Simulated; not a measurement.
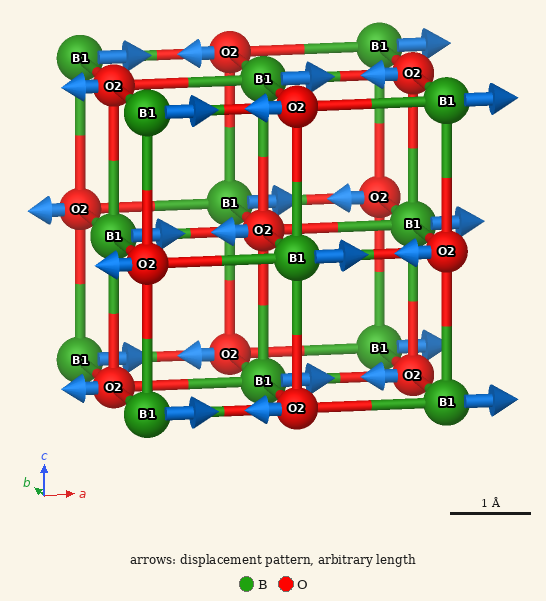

The lowest optical mode of crystalline BO (a generated structure), space group Fm-3m (No. 225), at the zone centre. The blue arrows give the relative displacements of the atoms. Style: ball-and-stick. Shown: the conventional cell (4 times the calculation's cell), slightly off an axis. Lengths and directions refer to the drawn axes.

The calculation used an electronic-structure code, DFT PBEsol, scalar-relativistic, plane waves, PAW. (plane-wave cutoff 420 eV; k-point mesh 18 × 18 × 18; occupations fermi dirac; smearing width 0.15 eV; no spin polarisation)

The frequencies depend somewhat on the k-mesh and the smearing.

Is the structure stable against all modes at this point?

Answer. No. This is the T₁u mode (triply degenerate; one member of the set is drawn) at 756i cm⁻¹, the only optical level, infrared-active by symmetry. The B sublattice moves against the O sublattice, along a; it stretches the shortest B–O bonds (1.92 Å); the kinetic energy is shared as B 60 %, O 40 %. The crystal is a metal, so free carriers screen the infrared response. The frequency is imaginary, so the structure is unstable against this distortion. Freezing in the drawn pattern lowers the space group from Fm-3m to I4mm (No. 107).

The PBEsol phonon run behind this took 14 s on one thread (processor not recorded). The program was a development build.
